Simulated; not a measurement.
# How bonds meet in amorphous silicon

Amorphous silicon at 2.28 g/cm³. The cell comes from a melt at 3000 K, run with the modified Tersoff potential of Kumagai and co-workers (2007) and cooled to 300 K at 60 K/ps. After that cell and atoms were relaxed with PBE.

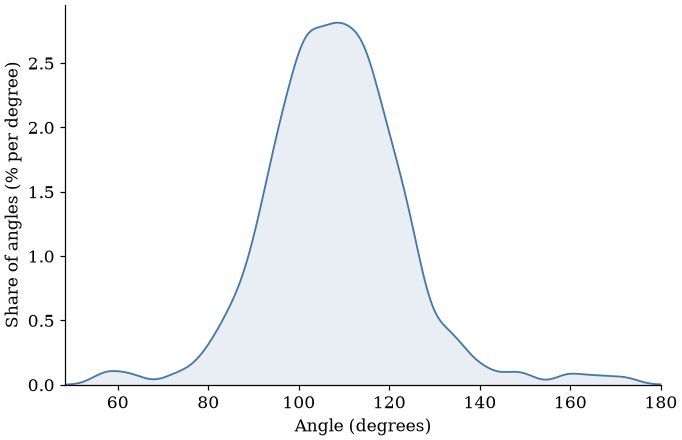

The Si–Si–Si angles average 108.2° with a standard deviation of 15.6°; 87 % of the atoms have four neighbours, 12 % five and 1 % three. The curve is smoothed by 3°.

Values given without a source come from calculations.

Cost of the run (cell relaxation, PBE, Si, 76 atoms, k-mesh 1×1×1, cutoff 420 eV): 2.6 min of wall time on 8 threads of Arm Neoverse N1, shared host.
